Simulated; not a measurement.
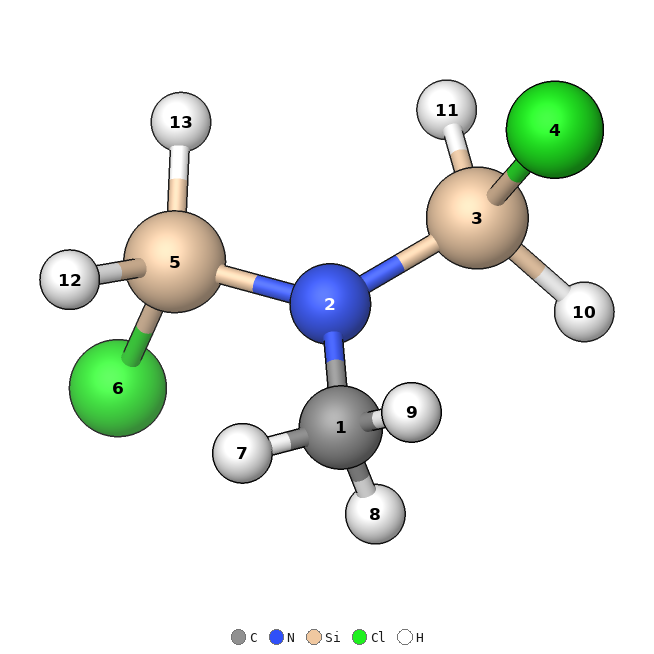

Atoms carry their numbers in the input. The geometry was computed by an optimisation with PBE0-D4/def2-TZVP. No frequency run is at hand to confirm it as a minimum.

Which atoms are bonded, and how long are the bonds?

```tsv
bond	length (Å)	order
C1–N2	1.467	single
C1–H7	1.093	single
C1–H8	1.094	single
C1–H9	1.093	single
N2–Si3	1.716	single
N2–Si5	1.713	single
Si3–Cl4	2.060	single
Si3–H10	1.480	single
Si3–H11	1.477	single
Si5–Cl6	2.063	single
Si5–H12	1.480	single
Si5–H13	1.477	single
```

The PBE0-D4/def2-TZVP relaxation behind this (13 atoms in its input) took 1.7 min on one NVIDIA H100 GPU, with 2 threads of AMD EPYC 7R13. The host and GPU were shared, so the time is rough. The program was a development build.
